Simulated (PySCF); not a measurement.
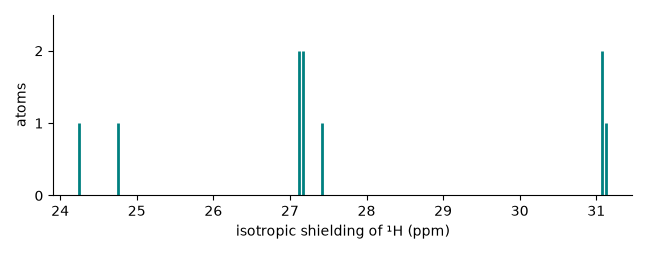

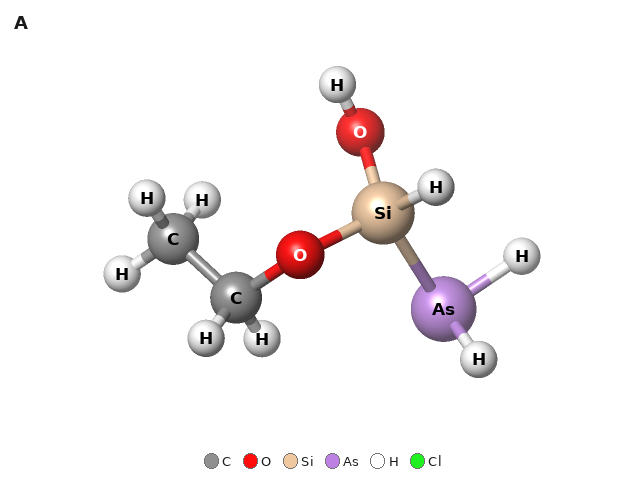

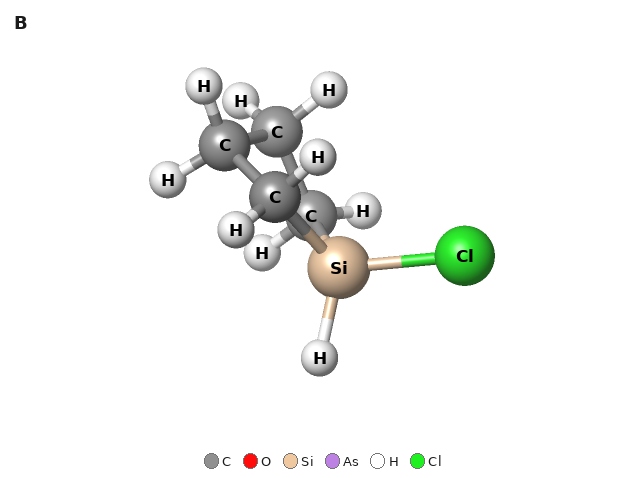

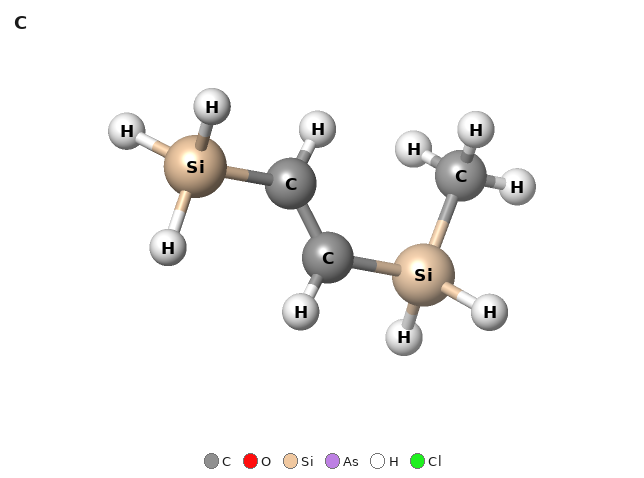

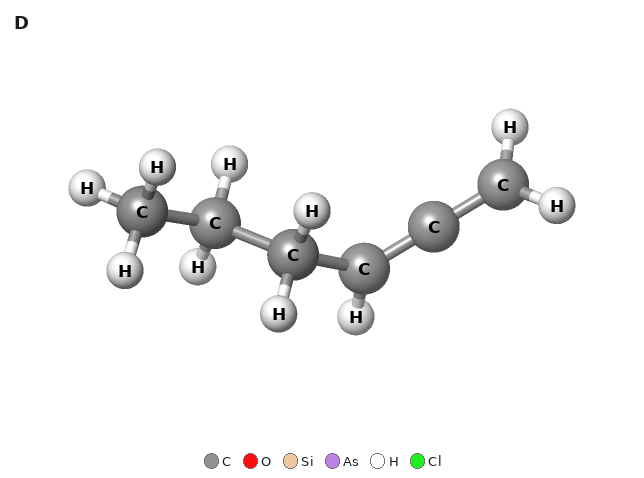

The sticks are computed shieldings of one of the molecules, for one fixed geometry (PBE0-D3(BJ)/def2-SVP) with near-equal lines merged to their mean. Low shielding means a high chemical shift. Method: GIAO B3LYP/pcSseg-1 NMR shielding, non-relativistic, gas phase (PySCF 2.14.0).

### Match the spectrum to a structure.

C, `C[SiH2]/C=C/[SiH3]`. Its 10 H atoms give lines at 24.25, 24.76, 27.12 (2 atoms), 27.17 (2 atoms), 27.42, 31.07 (2 atoms), 31.13 ppm.

Time and hardware: 4 timed runs behind this (B3LYP/pcSseg-1 NMR shielding; inputs of 15 to 16 atoms) needed 12 to 21 s of wall time each, on one thread (processor not recorded).
